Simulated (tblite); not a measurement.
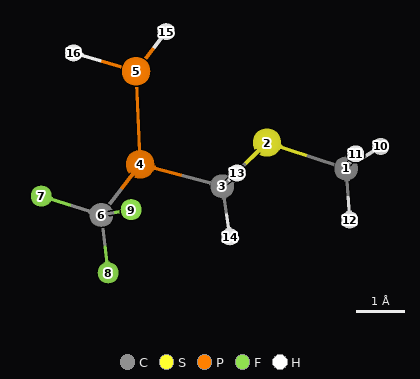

*The structure as given in the input (ball-and-stick view, seen at a tilt; atoms are numbered from 1 in the order of the input).*

**Geometry relaxation, with input and output: C3H7F3P2S**

C3H7F3P2S, computed with GFN2-xTB geometry optimisation, gas phase (tblite 0.8.0).

## Input
```
{"job": {"kind": "relax", "xc": "GFN2-xTB", "basis": "xTB"}, "charge": 0, "multiplicity": 1}
C      3.068700     0.311600     0.089300
S      1.507200     0.824900    -0.704100
C      0.417100    -0.390500     0.091900
P     -1.221100     0.010800    -0.630600
P     -1.813600     1.683500     0.834100
C     -2.150600    -1.320200     0.075500
F     -3.429900    -1.031200    -0.133500
F     -1.751300    -2.402400    -0.587100
F     -1.831100    -1.401900     1.373600
H      3.868100     0.949100    -0.267700
H      2.987600     0.422700     1.173800
H      3.289200    -0.726800    -0.159200
H      0.448700    -0.301600     1.187900
H      0.732100    -1.392800    -0.204000
H     -1.077000     2.738300     0.221400
H     -3.051800     2.035600     0.244400
```

The first line tells a small driver script what to run in tblite; the rest is the geometry in Å.

Machine: 1 CPU thread, shared host.

Run as:
```bash
OMP_NUM_THREADS=1 python <driver script> task.json out
```

## Log
```
step      E/eV     max force
  0    -882.95824    4.108
  1    -883.24656    2.300
  2    -883.49364    0.704
  3    -883.52810    0.401
  4    -883.55100    0.433
  5    -883.56649    0.321
  6    -883.58264    0.343
  7    -883.59734    0.354
  8    -883.61065    0.331
  9    -883.61770    0.147
 10    -883.62138    0.143
 11    -883.62459    0.158
 12    -883.62743    0.169
 13    -883.62921    0.091
 14    -883.63027    0.093
 15    -883.63134    0.094
 16    -883.63274    0.123
 17    -883.63403    0.100
 18    -883.63491    0.071
 19    -883.63559    0.068
 20    -883.63646    0.101
 21    -883.63754    0.119
 22    -883.63848    0.080
 23    -883.63901    0.049
 24    -883.63930    0.044
 25    -883.63963    0.071
 26    -883.64011    0.083
 27    -883.64069    0.066
 28    -883.64132    0.062
 29    -883.64205    0.076
 30    -883.64293    0.093
 31    -883.64385    0.095
 32    -883.64451    0.057
 33    -883.64487    0.059
 34    -883.64513    0.052
 35    -883.64550    0.062
 36    -883.64592    0.060
 37    -883.64628    0.059
 38    -883.64652    0.039
 39    -883.64671    0.042
 40    -883.64694    0.058
 41    -883.64722    0.056
 42    -883.64753    0.050
 43    -883.64783    0.044
 44    -883.64822    0.052
 45    -883.64876    0.084
 46    -883.64943    0.096
 47    -883.64998    0.072
 48    -883.65029    0.036
 49    -883.65045    0.032
 50    -883.65057    0.040
 51    -883.65068    0.035
 52    -883.65078    0.021
 53    -883.65087    0.020
 54    -883.65096    0.026
 55    -883.65108    0.034
 56    -883.65119    0.031
 57    -883.65130    0.028
 58    -883.65140    0.027
 59    -883.65155    0.041
 60    -883.65176    0.047
 61    -883.65205    0.045
 62    -883.65230    0.040
 63    -883.65247    0.036
 64    -883.65264    0.044
 65    -883.65283    0.052
 66    -883.65301    0.049
 67    -883.65318    0.046
 68    -883.65336    0.047
 69    -883.65359    0.055
 70    -883.65381    0.054
 71    -883.65403    0.041
 72    -883.65424    0.050
 73    -883.65452    0.070
 74    -883.65492    0.085
 75    -883.65513    0.071
 76    -883.65561    0.035
 77    -883.65576    0.029
 78    -883.65589    0.031
 79    -883.65602    0.040
 80    -883.65624    0.038
 81    -883.65639    0.026
 82    -883.65649    0.022
 83    -883.65656    0.023
 84    -883.65665    0.025
 85    -883.65675    0.020
 86    -883.65683    0.021
 87    -883.65687    0.018
 88    -883.65691    0.016
 89    -883.65695    0.013
 90    -883.65698    0.015
 91    -883.65702    0.015
 92    -883.65704    0.010
 93    -883.65706    0.009
```

## Trajectory as extended XYZ (Å, eV, eV/Å), 7 of the 94 frames kept, from step=0 to step=93
```
16
Properties=species:S:1:pos:R:3:forces:R:3 step=0 energy=-882.95824
C     3.0687    0.3116    0.0893    0.0200  -0.1050   0.2540
S     1.5072    0.8249   -0.7041    0.5260   0.0070   0.2100
C     0.4171   -0.3905    0.0919    0.1040  -0.0630   0.2280
P    -1.2211    0.0108   -0.6306    0.9580   3.8130  -1.1910
P    -1.8136    1.6835    0.8341    0.2480  -0.5700  -0.5040
C    -2.1506   -1.3202    0.0755    0.4640   0.6790   0.2750
F    -3.4299   -1.0312   -0.1335   -0.7280  -0.9800   0.5270
F    -1.7513   -2.4024   -0.5871   -0.6290  -1.0880   0.3930
F    -1.8311   -1.4019    1.3736   -0.8800  -1.0860   0.5340
H     3.8681    0.9491   -0.2677   -0.0600   0.0700  -0.1250
H     2.9876    0.4227    1.1738   -0.0860   0.0040  -0.1950
H     3.2892   -0.7268   -0.1592   -0.0850   0.1170  -0.0450
H     0.4487   -0.3016    1.1879    0.0180   0.0930  -0.1530
H     0.7321   -1.3928   -0.2040    0.0090  -0.1040  -0.0650
H    -1.0770    2.7383    0.2214   -0.3480  -0.6130  -0.0400
H    -3.0518    2.0356    0.2444    0.4680  -0.1750  -0.1030
16
Properties=species:S:1:pos:R:3:forces:R:3 step=16 energy=-883.63274
C     3.1235    0.3023    0.1216   -0.0030  -0.0030   0.0050
S     1.6027    0.8742   -0.6879    0.0500   0.0100   0.0190
C     0.4131   -0.3089    0.0342    0.0180   0.0250  -0.0330
P    -1.2409    0.1807   -0.6549    0.0080   0.1160  -0.0400
P    -1.7996    1.6286    0.8584   -0.0100  -0.0570  -0.0350
C    -2.1696   -1.2716    0.0920   -0.0320  -0.0970   0.0410
F    -3.4937   -1.1388   -0.0510    0.0000   0.0310  -0.0070
F    -1.8189   -2.4094   -0.5247   -0.0040  -0.0380  -0.0020
F    -1.9415   -1.4693    1.4001    0.0230   0.0250   0.0650
H     3.9211    0.9387   -0.2475    0.0000  -0.0090   0.0050
H     3.0302    0.4122    1.1984   -0.0170  -0.0140  -0.0060
H     3.3174   -0.7315   -0.1502   -0.0200   0.0060   0.0060
H     0.4410   -0.2326    1.1255    0.0020  -0.0260   0.0040
H     0.6677   -1.3210   -0.2891    0.0340  -0.0130  -0.0270
H    -1.0758    2.6226    0.1958   -0.0500  -0.0120   0.0050
H    -2.9844    1.9326    0.1850    0.0000   0.0550   0.0020
16
Properties=species:S:1:pos:R:3:forces:R:3 step=31 energy=-883.64385
C     3.1158    0.2913    0.1424    0.0110   0.0000   0.0100
S     1.6224    0.9344   -0.6592   -0.0300   0.0360  -0.0270
C     0.4249   -0.2878   -0.0201   -0.0120   0.0010  -0.0110
P    -1.2485    0.1805   -0.6876   -0.0160  -0.0740   0.0580
P    -1.8348    1.6011    0.8423    0.0020   0.0210  -0.0450
C    -2.1543   -1.2752    0.1126    0.0410   0.0590   0.0080
F    -3.4801   -1.1315   -0.0111    0.0200  -0.0020   0.0120
F    -1.8291   -2.4437   -0.4553    0.0240   0.0420  -0.0090
F    -1.8988   -1.4096    1.4259   -0.0150  -0.0170  -0.0030
H     3.9426    0.9029   -0.2011    0.0030   0.0200  -0.0130
H     3.0138    0.3794    1.2196    0.0000  -0.0290   0.0320
H     3.2719   -0.7415   -0.1537   -0.0070  -0.0190   0.0050
H     0.4501   -0.2695    1.0751   -0.0260  -0.0340  -0.0410
H     0.7020   -1.2765   -0.3988   -0.0080   0.0130   0.0160
H    -1.1019    2.6125    0.2192   -0.0050  -0.0080  -0.0020
H    -3.0037    1.9422    0.1556    0.0170  -0.0090   0.0110
16
Properties=species:S:1:pos:R:3:forces:R:3 step=46 energy=-883.64943
C     3.0947    0.2809    0.1648   -0.0110   0.0230  -0.0100
S     1.6074    0.9830   -0.6067    0.0340  -0.0390   0.0310
C     0.4184   -0.2886   -0.0570    0.0050   0.0130   0.0090
P    -1.2637    0.1838   -0.6860    0.0050  -0.0200  -0.0940
P    -1.8236    1.6333    0.8200   -0.0010   0.0200   0.0450
C    -2.1290   -1.2684    0.1464   -0.0170   0.0000  -0.0020
F    -3.4581   -1.1559    0.0368   -0.0220  -0.0080   0.0130
F    -1.7814   -2.4285   -0.4274    0.0060  -0.0080   0.0080
F    -1.8584   -1.3988    1.4564   -0.0040   0.0030  -0.0030
H     3.9294    0.8942   -0.1585   -0.0070  -0.0040   0.0140
H     2.9955    0.3263    1.2469    0.0090  -0.0340  -0.0420
H     3.2317   -0.7428   -0.1759   -0.0150   0.0490   0.0250
H     0.4310   -0.3425    1.0363    0.0320  -0.0180  -0.0040
H     0.7103   -1.2482   -0.4959   -0.0140   0.0220   0.0180
H    -1.1084    2.6354    0.1654    0.0060  -0.0010  -0.0190
H    -3.0034    1.9457    0.1402   -0.0060   0.0020   0.0110
16
Properties=species:S:1:pos:R:3:forces:R:3 step=62 energy=-883.65230
C     3.0807    0.2805    0.1829    0.0120  -0.0020   0.0040
S     1.5951    1.0178   -0.5508   -0.0020   0.0090  -0.0170
C     0.4148   -0.2927   -0.0859   -0.0180   0.0060   0.0080
P    -1.2737    0.1776   -0.7038   -0.0120   0.0150  -0.0170
P    -1.7864    1.6525    0.8002    0.0180  -0.0150  -0.0150
C    -2.1252   -1.2632    0.1637   -0.0020  -0.0160   0.0040
F    -3.4568   -1.1760    0.0657    0.0020   0.0180  -0.0020
F    -1.7647   -2.4316   -0.3858    0.0030  -0.0090   0.0070
F    -1.8397   -1.3583    1.4736   -0.0200  -0.0120   0.0130
H     3.9145    0.9149   -0.0963    0.0070   0.0100   0.0020
H     2.9803    0.2514    1.2642   -0.0130  -0.0010   0.0040
H     3.2218   -0.7186   -0.2187    0.0130  -0.0050  -0.0120
H     0.4195   -0.3991    1.0025    0.0180  -0.0170   0.0310
H     0.7247   -1.2267   -0.5637   -0.0020   0.0000  -0.0120
H    -1.1097    2.6365    0.0809   -0.0050   0.0270   0.0070
H    -3.0028    1.9440    0.1772    0.0040  -0.0100  -0.0060
16
Properties=species:S:1:pos:R:3:forces:R:3 step=78 energy=-883.65589
C     3.0745    0.2901    0.1938    0.0070   0.0000   0.0000
S     1.5771    1.0382   -0.5037   -0.0080  -0.0210  -0.0080
C     0.4266   -0.3249   -0.1149    0.0010   0.0010   0.0110
P    -1.2653    0.1552   -0.7141    0.0100   0.0280   0.0080
P    -1.7070    1.6722    0.7717   -0.0030  -0.0240  -0.0030
C    -2.1423   -1.2475    0.1933   -0.0020  -0.0030   0.0030
F    -3.4701   -1.1508    0.0544    0.0040   0.0050  -0.0020
F    -1.7783   -2.4396   -0.3004    0.0030   0.0080  -0.0030
F    -1.8965   -1.2966    1.5135    0.0070   0.0130   0.0070
H     3.8845    0.9909    0.0251    0.0030   0.0120   0.0010
H     2.9360    0.1278    1.2591    0.0040   0.0010   0.0000
H     3.2790   -0.6459   -0.3176    0.0150  -0.0100   0.0000
H     0.4339   -0.4847    0.9676   -0.0080  -0.0200   0.0080
H     0.7600   -1.2266   -0.6368   -0.0110   0.0150  -0.0110
H    -1.1388    2.6647   -0.0255   -0.0020  -0.0070  -0.0060
H    -2.9810    1.8863    0.2402   -0.0200   0.0030  -0.0050
16
Properties=species:S:1:pos:R:3:forces:R:3 step=93 energy=-883.65706
C     3.0796    0.2896    0.2018    0.0030   0.0030  -0.0040
S     1.5742    1.0358   -0.4820    0.0050   0.0030  -0.0010
C     0.4273   -0.3391   -0.1301    0.0010  -0.0030   0.0000
P    -1.2648    0.1562   -0.7170   -0.0010  -0.0050   0.0010
P    -1.6989    1.6790    0.7623   -0.0020   0.0000   0.0010
C    -2.1434   -1.2342    0.2067   -0.0020   0.0030  -0.0010
F    -3.4705   -1.1412    0.0597   -0.0030  -0.0050   0.0010
F    -1.7748   -2.4338   -0.2644   -0.0020   0.0030   0.0010
F    -1.9040   -1.2589    1.5293    0.0010   0.0010  -0.0030
H     3.8741    1.0162    0.0715    0.0020   0.0080   0.0000
H     2.9336    0.0823    1.2581    0.0000  -0.0040   0.0000
H     3.3140   -0.6196   -0.3445   -0.0010  -0.0070   0.0040
H     0.4365   -0.5375    0.9460   -0.0060   0.0030   0.0060
H     0.7573   -1.2224   -0.6839    0.0040  -0.0050  -0.0060
H    -1.1611    2.6694   -0.0579    0.0000   0.0060   0.0000
H    -2.9867    1.8671    0.2503    0.0000  -0.0010   0.0020
```

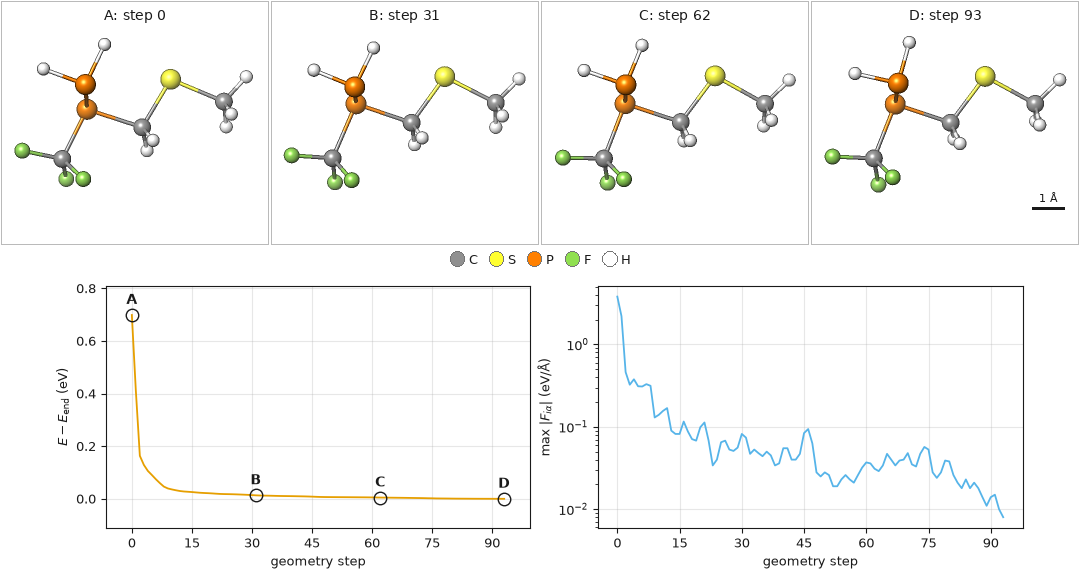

*Frames of the relaxation (ball-and-stick view, seen at a tilt) above the curves, on which the letters mark them (steps are counted from 0).*

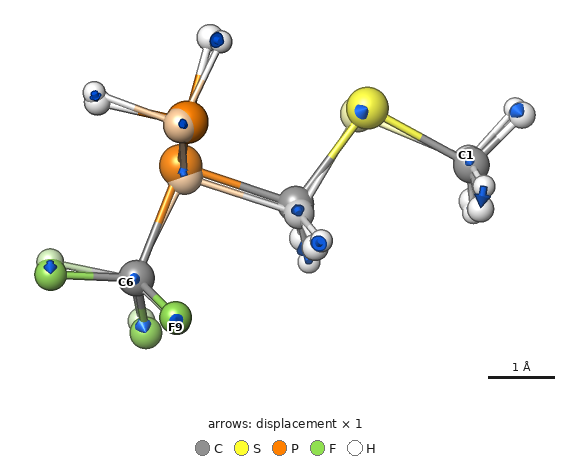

*Start (faint) and end (solid) with the displacements as blue arrows, at true length (ball-and-stick view, seen at a tilt). The two geometries are laid on each other by the best rigid fit.*

H14 moves most after the best rigid fit: 0.50 Å. Largest moves by element: H 0.50 Å, F 0.33 Å, S 0.31 Å, C 0.23 Å, P 0.17 Å. Distances before and after: P4–P5 2.301 → 2.167 Å, P4–C6 1.770 → 1.886 Å, P5–H15 1.425 → 1.394 Å, C3–P4 1.835 → 1.858 Å. Among the angles that change: P4–C6–F9 107.9° → 114.4°, P4–P5–H16 98.1° → 91.7°, P4–P5–H15 97.5° → 91.2°. The energy falls by 0.699 eV in 93 geometry steps. The largest force component goes from 3.8 to 0.008 eV/Å. (Atoms are counted from 1 in the order of the input.)

## Results in brief

```csv
quantity,value
outcome,converged
total energy,−883.6571 eV
wall time,0.67 s
peak memory,0.18 GiB
```

Hardware: one thread of Arm Neoverse V2. The machine was shared with other jobs.
